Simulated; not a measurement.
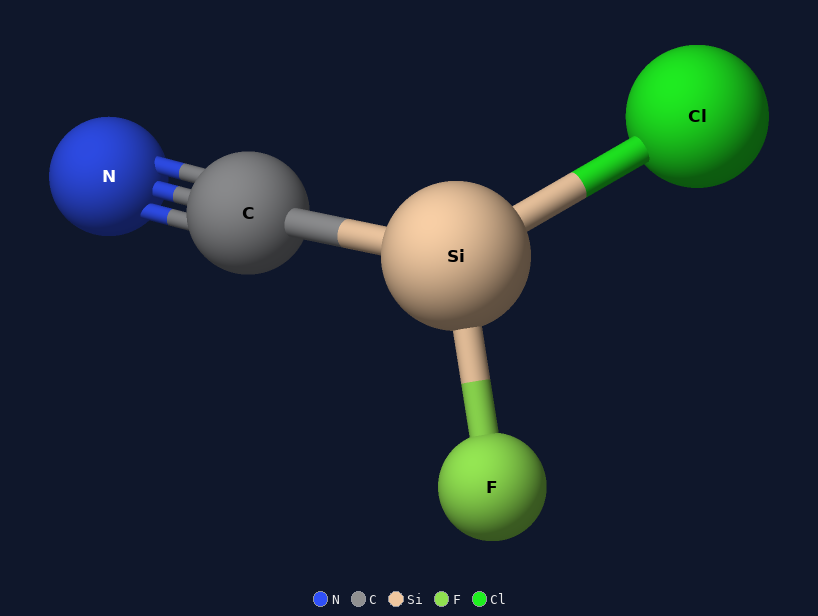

The picture shows the input geometry.

Input file:

```yaml
crystal:
  periodic: [false, false, false]
  atoms:
    - {symbol: N, position_ang: [1.372847, -1.083603, 1.488844]}
    - {symbol: C, position_ang: [0.720428, -0.610459, 0.664303]}
    - {symbol: Si, position_ang: [-0.169308, 0.069263, -0.795474]}
    - {symbol: F, position_ang: [-1.634323, -0.534374, -0.769390]}
    - {symbol: Cl, position_ang: [-0.239746, 2.085573, -0.629683]}
basis:
  gaussian: {orbitals: def2-SVP}
magnetization: {spin_polarized: true, initial_magnetization: 1}
hamiltonian: {xc: {name: PBE}}
md: {timestep: 0.5 fs, n_steps: 30, ensemble: nve, temperature: 1000, initial_velocities: maxwell_boltzmann, seed: 916}
```

Command:

```sh
dft run in.yaml --threads 4 --pin off --events-out ev --progress --plain --max-ram 10444MiB
```

Result (its end):

```
mean field -25619.68691464 eV, -941.5061284654 hartree, gradient 1.1e-5 eV, S^2 0.751737; 1 other end points of the search recorded, 0 dependent functions left out
the calculation of the forces begins
reference -25619.68694055 eV, -941.5061294178 hartree; 27, 26 occupied and 51, 52 virtual orbitals, 869 factors
md step    30: t =    15.00 fs  T =   636.5 K  F+E_penalty+E_count = -25619.68691464 eV  E_kin = 0.246823 eV  conserved = -25619.44009209 eV  (32 SCF iters)
Total energy: -25619.68694055 eV, -941.5061294178 hartree
Atom 0 at     1.505331    -1.061796     1.507002 Å, force     1.473401    -0.890815     1.623408 eV/Å
Atom 1 at     0.724333    -0.558288     0.817513 Å, force    -2.118394     0.991877    -3.128334 eV/Å
Atom 2 at    -0.175463     0.025609    -0.847261 Å, force    -0.409723    -0.247053     1.763777 eV/Å
Atom 3 at    -1.753176    -0.503383    -0.857893 Å, force     1.011851     0.131239    -0.010089 eV/Å
Atom 4 at    -0.224844     2.077256    -0.600309 Å, force     0.042865     0.014751    -0.248762 eV/Å
Dipole moment:    -0.114578     0.163110    -0.512629 e Å
```

The run converged.

Cost: the calculation behind this (5 atoms in its input) needed 28 s of wall time on 4 threads of Arm Neoverse V1. The host was shared, and the program was a development build.
